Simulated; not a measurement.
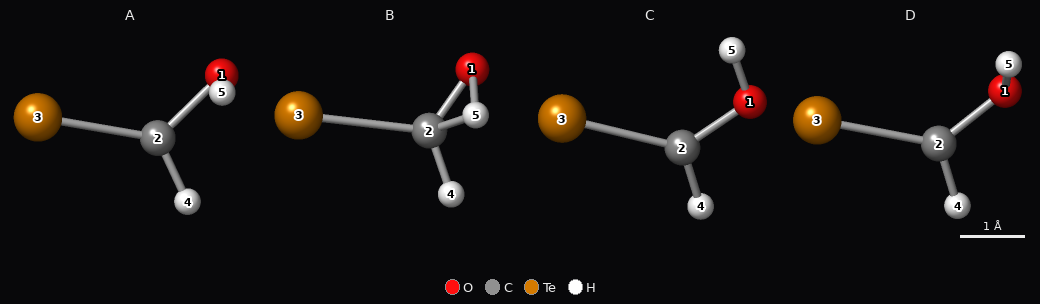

4 geometries from one relaxation of CH$_{2}$OTe, in shuffled order. A ball-and-stick model, seen face on.

The run was meant to prepare an end point of a later path (hydrogen shift) calculation, from a guessed geometry; whether the relaxed structure still is that end point isn't judged here.

Theory: RKS CAM-B3LYP/def2-SVP. Settings: no spin polarisation; force threshold 0.02 eV/Å; at most 50 steps.

Q: Order the frames from highest to lowest energy.

A: B, A, D, C. They are steps 0, 3, 8, 15, at +104.0 kcal/mol, +37.9 kcal/mol, +10.6 kcal/mol relative to the last. After 13 accepted moves (15 points after the start) the energy has fallen by 104.0 kcal/mol. The largest force component goes from 14 to 0.0065 eV/Å. The line search rejected the trial steps at points 5, 13 of the run, counted from 0. The atom that moves furthest after the best rigid fit is H5 (1.02 Å). By element the largest moves are H 1.02 Å, O 0.71 Å, C 0.29 Å, Te 0.10 Å. Among the contacts that change: C2–H5 1.090 → 1.871 Å, O1–H5 1.152 → 0.975 Å, O1–C2 1.179 → 1.311 Å, C2–Te3 2.090 → 1.985 Å. Bonds break: C2–H5 (1.09 → 1.87 Å). Among the angles between lasting bonds that change: C2–O1–H5 55.7° → 109.0°, O1–C2–H4 124.9° → 110.7°, O1–C2–Te3 119.0° → 126.7°. Among other motions, groups turn about O1–C2 by about 110°. The run took 47 s on 1 thread of Arm Neoverse V1 (shared host), peak memory 0.14 GiB.
